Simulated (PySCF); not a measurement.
# CuH3IP (SMILES [PH3]->[Cu][I]): what the fields show

```xyz
6

Cu    0.0034    0.0125   -1.4068
P     0.0003   -0.0007    0.7844
H     0.8020   -0.9487    1.4707
H    -1.2184   -0.2319    1.4726
H     0.4125    1.1592    1.4894
I     0.0002    0.0096   -3.8103
```

Geometry: PBE0-D3(BJ)/def2-SVP.

Computed with PBE0/pcSseg-1 Cu:x2c-SVPall-2c I:x2c-TZVPall-2c, SCF density, gas phase, X2C (PySCF).

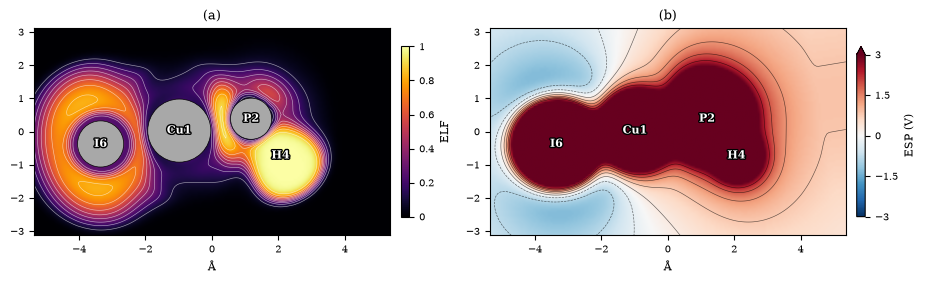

Figure 1. (a) electron localisation function; (b) molecular electrostatic potential on the plane of atoms Cu1, P2 and H4. Grey discs cover the atomic cores in the ELF map.

**What do the fields say about this system?**

The plane passes through Cu, P, H and I nuclei.
Cu–P (2.19 Å): the ELF peaks at about 0.90 between the atoms.
Cu–I (2.40 Å): the ELF peaks at about 0.65 in the valence shell of I, 1.1 Å from its nucleus, and is about 0.60 at the midpoint.
P–H (1.42 Å): the ELF climbs to about 1 towards the hydrogen, as it does in any bond to H.
Outside the dense part of the molecule the potential is most negative (−1.3 V) near I6.

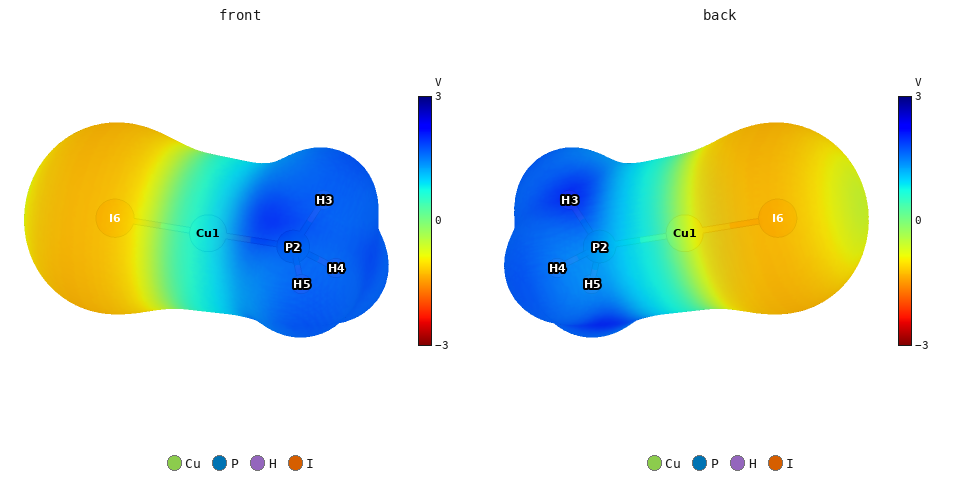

Figure 2. The electrostatic potential painted on the density surface at 0.002 e/bohr³, seen at a tilt and from behind; red is negative and blue positive.

**Describe the electrostatic potential map.**

The most negative region (about −1.3 V, or −30 kcal/mol for a unit charge) lies over I6, the most positive (about +2.0 V, or +46 kcal/mol for a unit charge) over P2.

Timing: the PySCF run behind this (6 atoms in its input) took 3.4 min (wall time) on one thread of Arm Neoverse N1, with a peak memory of 1 GiB. The host was shared with other jobs, which can slow a run.
